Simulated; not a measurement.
# How the conductance of Rh/BeO/Rh changes with thickness, part 2 of 6

How fast does the current through Rh/BeO/Rh fall with each added layer? Both electrodes are Rh fcc(111); the barrier is BeO wurtzite(0001) (whole bilayers). In the first transport cell, after relaxation, the nearest pair of electrode and barrier is Rh–O at 2.14 Å, along the normal, at the lower face and Rh–Be at 2.49 Å, along the normal, at the upper one. All share a net of side 2.709 Å, which strains the lower electrode by +0.0 % and the barrier by +0.0 %, against typed lattice constants near PBE's. The first steps treat the bulk electrodes alone.

PBE DFT, plane waves, PAW files (the session's first sound run).

So far. Step 2 (The strained electrode): Little changed from the start: no atom moved by 0.005 Å and no cell edge by 0.1 %.

### Step 3. Relaxation

System of this step: Rh/BeO/Rh. The cell holds 16 atoms: 8 Rh, 4 O and 4 Be. Cell: a = 2.709 Å, b = 2.709 Å, c = 40.968 Å, α = 90.0°, β = 90.0°, γ = 120.0°. Vacuum lies along c.

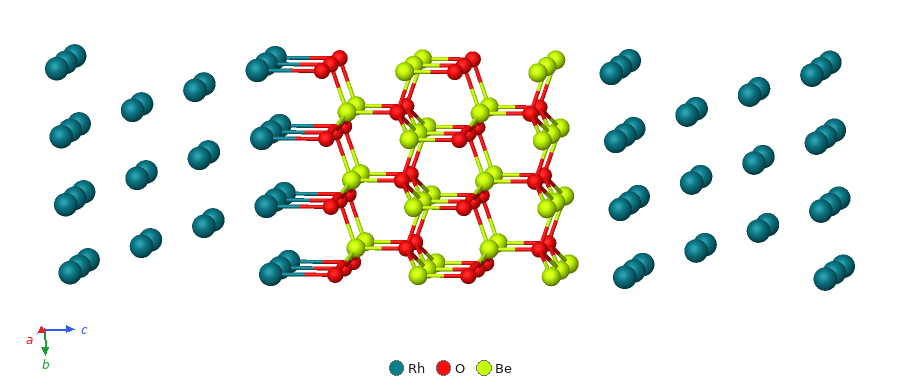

The cell of this step (rhodium blue, oxygen red, beryllium green). Bonds to atoms that aren't drawn are left out. 2×3×1 cells are drawn. Some periodic images of atoms are drawn too.

Tunnelling depends exponentially on distance, so the interfaces are relaxed first. A short slab in vacuum serves: only the barrier and the layers next to it are taken over, and later cells can add or drop layers in the barrier's middle. The dipole correction removes the field that unlike faces would set up across the vacuum.

Input file input.yaml:

```yaml
crystal:
  lattice:
    - [2.709, 0.0, 0.0]
    - [-1.3545, 2.3460628189, 0.0]
    - [0.0, 0.0, 40.9678754081]
  atoms:
    - { symbol: Rh, position: [0.0, 0.0, 0.1952749543] }
    - { symbol: Rh, position: [0.33333333, 0.66666667, 0.2492393134] }
    - { symbol: Rh, position: [0.66666667, 0.33333333, 0.3032036724] }
    - { symbol: Rh, position: [0.0, 0.0, 0.3571680314] }
    - { symbol: O, position: [0.0, 0.0, 0.409159988] }
    - { symbol: Be, position: [0.33333333, 0.66666667, 0.4223737509] }
    - { symbol: O, position: [0.33333333, 0.66666667, 0.4628744714] }
    - { symbol: Be, position: [0.0, 0.0, 0.4760882343] }
    - { symbol: O, position: [0.0, 0.0, 0.5165889549] }
    - { symbol: Be, position: [0.33333333, 0.66666667, 0.5298027178] }
    - { symbol: O, position: [0.33333333, 0.66666667, 0.5703034383] }
    - { symbol: Be, position: [0.0, 0.0, 0.5835172012] }
    - { symbol: Rh, position: [0.0, 0.0, 0.6428319686] }
    - { symbol: Rh, position: [0.33333333, 0.66666667, 0.6967963276] }
    - { symbol: Rh, position: [0.66666667, 0.33333333, 0.7507606866] }
    - { symbol: Rh, position: [0.0, 0.0, 0.8047250457] }
kpoints:
  mp_grid: { grid: [12, 12, 1] }
scf:
  occupations: { method: fermi_dirac, width: 0.1 }
  max_iter: 150
hamiltonian:
  xc: pbe
efield:
  axis: 3
  dipole_correction: true
relax:
  f_tol: 0.04
  max_steps: 60
output:
  forces: true
```

Command:

```bash
dft run input.yaml --threads 4 --pin off --max-ram 10240MiB --backend cpu --events-out ev --progress --plain --runs-dir out
```

Numbers of over 12 decimals in the logs are rounded to 6 here.

Log:

```text
[...]
Crystal: 16 atoms, lattice volume = 260.371 Å³
Basis set: ecut = 420 eV, 5147 PW (Γ), exchange–correlation on 40×40×576 points (8 copies of the dense FFT grid, shifted against one another)
Bands: 101, of which v1, the nominal top of the filled ones, is band 84 counted from 1 (83 counted from 0)
Symmetry: 6 space group operations
[...]
k-points: 19 of 144 (time reversal used)
[...]
SCF iter   1: F=—  HF=-53874.409737 eV  |F-HF|=—  |Δ(HF+E_count)|=         —  Δρ=7.64e-2  dr2=1.13e3  ethr=1.77e-3  p=-0.030 e·Å  D=-2.10e-2 V/Å  ΔV_dip=0.86 eV  dr2_dipole=1.25e3  V_vac-E_F(+/−)=5.73/4.87 eV  ⟨swp⟩=7.9  Hψ=8760  notcnv=0  defer=27
efield: sawtooth ramp at fractional position 0.9500 (placed from the atoms, in the widest stretch of the axis that holds none; the zero of the levels goes with the place), width 0.1000; the density the first Hamiltonian is built on has a dipole p = -0.030 e·Å; the dipole correction subtracts the counter field D = -2.10e-2 V/Å, which shifts the + side's vacuum level by +0.86 eV against the − side's; the planar-averaged density in the ramp window peaks in size at 2.2e-4 e/Å³
[...]
SCF iter   2: F=—  HF=-53872.263378 eV  |F-HF|=—  |Δ(HF+E_count)|=    2.15e0  Δρ=1.88e-2  dr2=1.92e0  ethr=1.77e-3  p=0.004 e·Å  D=3.04e-3 V/Å  ΔV_dip=-0.12 eV  dr2_dipole=1.91e0  V_vac-E_F(+/−)=5.07/5.20 eV  ⟨swp⟩=2.5  Hψ=2408  notcnv=1  defer=62
[...]
SCF iter   8: F=-53872.399204 eV  HF=-53872.399218 eV  |F-HF|=1.40e-5  |Δ(HF+E_count)|=   1.92e-7  Δρ=3.64e-5  dr2=1.31e-5  ethr=2.38e-8  p=-0.002 e·Å  D=-1.28e-3 V/Å  ΔV_dip=0.05 eV  dr2_dipole=3.94e-6  V_vac-E_F(+/−)=5.19/5.13 eV  ⟨swp⟩=3.5  Hψ=6930  notcnv=0
SCF 1 converged in 8 iterations: F = -53872.399204 eV  dr2 = 1.31e-5
[...]
relax step   1: F+E_penalty+E_count = -53872.39920400 eV  Δ(F+E_penalty+E_count) = +0.000e0 eV  max|allowed force component| = 7.877e-1 eV/Å  Δτ_max = 0.0000 Å  (8 SCF iters, dr2 threshold 4.00e-5 eV, accepted)
[...]
SCF iter   1: F=—  HF=-53872.501787 eV  |F-HF|=—  |Δ(HF+E_count)|=         —  Δρ=1.71e-2  dr2=4.20e0  ethr=2.50e-3  p=-0.002 e·Å  D=-1.28e-3 V/Å  ΔV_dip=0.05 eV  dr2_dipole=1.04e0  V_vac-E_F(+/−)=5.14/5.09 eV  ⟨swp⟩=1.0  Hψ=7392  notcnv=0  defer=32
efield: sawtooth ramp at fractional position 0.9500 (handed on by an earlier solve), width 0.1000; the density the first Hamiltonian is built on has a dipole p = -0.002 e·Å; the dipole correction subtracts the counter field D = -1.28e-3 V/Å, which shifts the + side's vacuum level by +0.05 eV against the − side's; the planar-averaged density in the ramp window peaks in size at 1.6e-5 e/Å³
[...]
SCF iter   2: F=—  HF=-53872.459898 eV  |F-HF|=—  |Δ(HF+E_count)|=   4.19e-2  Δρ=8.12e-3  dr2=1.51e-1  ethr=2.50e-3  p=-0.001 e·Å  D=-3.63e-4 V/Å  ΔV_dip=0.01 eV  dr2_dipole=4.68e-2  V_vac-E_F(+/−)=5.21/5.19 eV  ⟨swp⟩=2.0  Hψ=2091  notcnv=0  defer=32
[...]
SCF iter   7: F=-53872.430430 eV  HF=-53872.430436 eV  |F-HF|=6.72e-6  |Δ(HF+E_count)|=   4.94e-6  Δρ=3.18e-5  dr2=7.58e-6  ethr=2.31e-8  p=-0.002 e·Å  D=-1.12e-3 V/Å  ΔV_dip=0.05 eV  dr2_dipole=1.33e-6  V_vac-E_F(+/−)=5.16/5.11 eV  ⟨swp⟩=5.0  Hψ=6772  notcnv=0
SCF 2 converged in 7 iterations: F = -53872.430430 eV  dr2 = 7.58e-6
relax step   2: F+E_penalty+E_count = -53872.43042976 eV  Δ(F+E_penalty+E_count) = -3.123e-2 eV  max|allowed force component| = 4.052e-1 eV/Å  Δτ_max = 0.1668 Å  (7 SCF iters, dr2 threshold 3.88e-5 eV, accepted)
SCF iter   1: F=—  HF=-53872.454214 eV  |F-HF|=—  |Δ(HF+E_count)|=         —  Δρ=4.99e-3  dr2=2.23e-1  ethr=2.00e-3  p=-0.002 e·Å  D=-1.12e-3 V/Å  ΔV_dip=0.05 eV  dr2_dipole=1.36e-2  V_vac-E_F(+/−)=5.17/5.12 eV  ⟨swp⟩=3.8  Hψ=3321  notcnv=0  defer=44
[...]
SCF iter   6: F=-53872.449376 eV  HF=-53872.449382 eV  |F-HF|=5.23e-6  |Δ(HF+E_count)|=   1.41e-7  Δρ=2.66e-5  dr2=4.71e-6  ethr=6.11e-9  p=-0.002 e·Å  D=-1.15e-3 V/Å  ΔV_dip=0.05 eV  dr2_dipole=2.00e-6  V_vac-E_F(+/−)=5.17/5.12 eV  ⟨swp⟩=5.0  Hψ=7150  notcnv=0
SCF 3 converged in 6 iterations: F = -53872.449376 eV  dr2 = 4.71e-6
relax step   3: F+E_penalty+E_count = -53872.44937634 eV  Δ(F+E_penalty+E_count) = -1.895e-2 eV  max|allowed force component| = 2.147e-1 eV/Å  Δτ_max = 0.0484 Å  (6 SCF iters, dr2 threshold 1.03e-5 eV, accepted)
[...]
relax step   4: F+E_penalty+E_count = -53872.45528825 eV  Δ(F+E_penalty+E_count) = -5.912e-3 eV  max|allowed force component| = 2.182e-1 eV/Å  Δτ_max = 0.0346 Å  (7 SCF iters, dr2 threshold 1.22e-5 eV, accepted)
[...]
relax step   5: F+E_penalty+E_count = -53872.45827489 eV  Δ(F+E_penalty+E_count) = -2.987e-3 eV  max|allowed force component| = 8.751e-2 eV/Å  Δτ_max = 0.0181 Å  (5 SCF iters, dr2 threshold 1.34e-5 eV, accepted)
SCF iter   1: F=—  HF=-53872.458420 eV  |F-HF|=—  |Δ(HF+E_count)|=         —  Δρ=4.62e-4  dr2=6.63e-3  ethr=1.16e-5  p=-0.002 e·Å  D=-1.20e-3 V/Å  ΔV_dip=0.05 eV  dr2_dipole=1.59e-4  V_vac-E_F(+/−)=5.17/5.12 eV  ⟨swp⟩=2.0  Hψ=3609  notcnv=0  defer=57
[...]
SCF iter   7: F=-53872.458626 eV  HF=-53872.458626 eV  |F-HF|=7.69e-9  |Δ(HF+E_count)|=   1.30e-7  Δρ=2.20e-6  dr2=2.69e-8  ethr=5.95e-11  p=-0.002 e·Å  D=-1.20e-3 V/Å  ΔV_dip=0.05 eV  dr2_dipole=4.90e-9  V_vac-E_F(+/−)=5.17/5.12 eV  ⟨swp⟩=4.8  Hψ=6524  notcnv=0
SCF 6 converged in 7 iterations: F = -53872.458626 eV  dr2 = 2.69e-8
relax step   6: F+E_penalty+E_count = -53872.45862646 eV  Δ(F+E_penalty+E_count) = -3.516e-4 eV  max|allowed force component| = 2.683e-2 eV/Å  Δτ_max = 0.0042 Å  (7 SCF iters, accepted)
SCF converged after 7 iterations
Free energy (F): -53872.458626 eV
[...]
Internal energy: -53872.041861 eV  (E = F + TS)
E sigma→0 (E₀):  -53872.250244 eV
Entropy (-TS):   -0.416766 eV (-26.048 meV/atom)
Fermi energy:    9.429314 eV
Dipole field:    D = -0.001284 V/Å  (p = -0.001847 e·Å, saw-weighted, corrected)
Work function:   Φ+ = 5.1727 eV   Φ− = 5.1201 eV
Levels:          The Fermi level and band energies are counted from a zero that moves with the ramp; work functions are not
[...]
--- Forces (eV/Å), atoms counted from 1 ---
  atom   1  Rh     0.00000000     0.00000000    -0.00154485
  atom   2  Rh     0.00000000     0.00000000    -0.00030457
  atom   3  Rh     0.00000000     0.00000000    -0.00024956
  atom   4  Rh     0.00000000    -0.00000000    -0.00139730
  atom   5  O     -0.00000000     0.00000000    -0.00348170
  atom   6  Be     0.00000000     0.00000000     0.02683383
  atom   7  O      0.00000000    -0.00000000    -0.01983304
  atom   8  Be     0.00000000     0.00000000    -0.01519740
  atom   9  O     -0.00000000     0.00000000     0.02530131
  atom  10  Be    -0.00000000     0.00000000    -0.01473984
  atom  11  O      0.00000000    -0.00000000     0.00550140
  atom  12  Be     0.00000000    -0.00000000     0.00117583
  atom  13  Rh     0.00000000     0.00000000    -0.00252892
  atom  14  Rh     0.00000000     0.00000000    -0.00060670
  atom  15  Rh    -0.00000000    -0.00000000    -0.00019579
  atom  16  Rh    -0.00000000     0.00000000     0.00133597
  max |Σ_I F_I| component: 6.87e-5 eV/Å
--- Relaxed structure (6 steps of the walk, 6 accepted, 0 SCFs on fresh bases) ---
  F+E_penalty+E_count = -53872.45862646 eV   max|allowed force component| = 2.683e-2 eV/Å
  atoms:
    - { symbol: Rh, position: [3.225466336458989e-17, -6.013708053499516e-17, 0.197596] }
    - { symbol: Rh, position: [0.333333, 0.666667, 0.250607] }
    - { symbol: Rh, position: [0.666667, 0.333333, 0.304297] }
    - { symbol: Rh, position: [2.779341859674978e-17, -6.013708053499516e-17, 0.357188] }
    - { symbol: O, position: [2.8425116876707414e-17, -6.013708053499516e-17, 0.409505] }
    - { symbol: Be, position: [0.333333, 0.666667, 0.420890] }
    - { symbol: O, position: [0.333333, 0.666667, 0.462592] }
    - { symbol: Be, position: [2.5640797407605647e-17, -6.013708053499516e-17, 0.474997] }
    - { symbol: O, position: [2.7262831585173046e-17, -6.013708053499516e-17, 0.516335] }
    - { symbol: Be, position: [0.333333, 0.666667, 0.528751] }
    - { symbol: O, position: [0.333333, 0.666667, 0.570255] }
    - { symbol: Be, position: [2.5999074997288627e-17, -6.013708053499516e-17, 0.582611] }
    - { symbol: Rh, position: [2.8736653548508474e-17, -6.013708053499516e-17, 0.643338] }
    - { symbol: Rh, position: [0.333333, 0.666667, 0.697197] }
    - { symbol: Rh, position: [0.666667, 0.333333, 0.750789] }
    - { symbol: Rh, position: [2.5886854952557233e-17, -6.013708053499516e-17, 0.803761] }
```

It took 62 s on 4 threads of Arm Neoverse V1, shared host; peak memory 0.94 GiB.

This run has no spin polarisation, although Rh can carry a moment.

The steps of the relaxation:

| step | energy less that of the first step (eV) | largest force component (eV/Å) |
| --- | --- | --- |
| 1 | 0.0000 | 0.7876 |
| 2 | -0.0312 | 0.4052 |
| 3 | -0.0502 | 0.2147 |
| 4 | -0.0561 | 0.2182 |
| 5 | -0.0591 | 0.0875 |
| 6 | -0.0594 | 0.0268 |

Forces are held to the 6 operations that the run works with; a distortion that breaks them can't arise in this run.

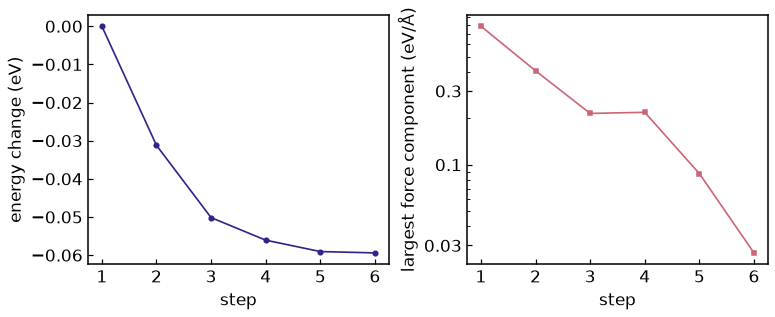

Energy and largest force along the relaxation.

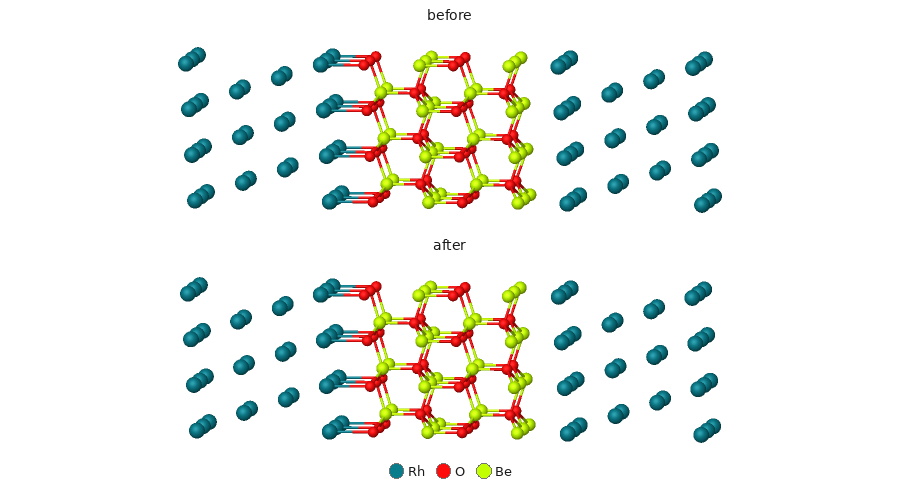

The structure before and after the relaxation, drawn at the same scale. Bonds to atoms that aren't drawn are left out.

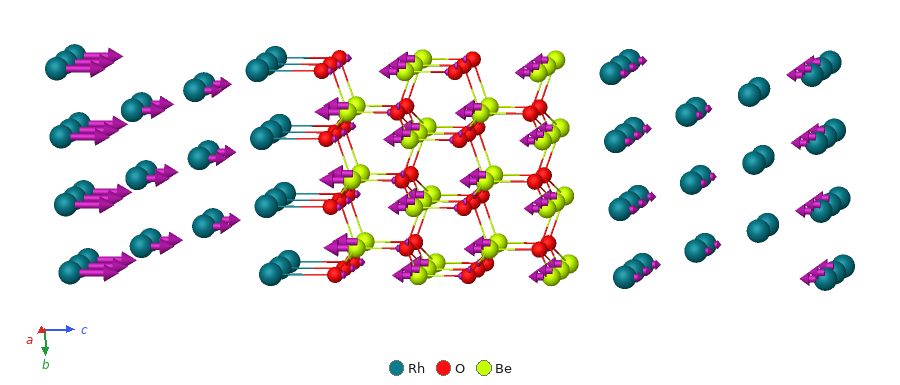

Displacements in the relaxation, exaggerated; the longest in the cell stands for 0.10 Å. Bonds to atoms that aren't drawn are left out. 2×3×1 cells are drawn. Some periodic images of atoms are drawn too.

The atoms that moved most (Å):

| atom | dx | dy | dz | length |
| --- | --- | --- | --- | --- |
| Rh1 | 0.000 | 0.000 | 0.095 | 0.095 |
| Be6 | 0.000 | 0.000 | -0.061 | 0.061 |
| Rh2 | 0.000 | 0.000 | 0.056 | 0.056 |
| Rh3 | 0.000 | 0.000 | 0.045 | 0.045 |
| Be8 | 0.000 | 0.000 | -0.045 | 0.045 |
| Be10 | 0.000 | 0.000 | -0.043 | 0.043 |
| Rh16 | 0.000 | 0.000 | -0.039 | 0.039 |
| Be12 | 0.000 | 0.000 | -0.037 | 0.037 |

Numbers from this step:

```
free energy               : -53872.4586 eV
Fermi energy              : 9.429 eV
work function, upper face : 5.173 eV
work function, lower face : 5.120 eV
dipole moment             : -0.001847 e·Å
dipole field              : -0.001284 V/Å
```

The largest force component on a free atom ends at 0.027 eV/Å. The work functions of the outer faces are 5.12 and 5.17 eV.

[end of part 2 of 6]

[Logs are printed without paths, hosts, clocks, repeated set-up lines and the standing remarks that a program may print on its own settings, such as how far it seeks lower states.]

[Hosts, paths, dates, database ids (printed as entryN), source tags and the programs' standing remarks are cut or masked in the printed files.]
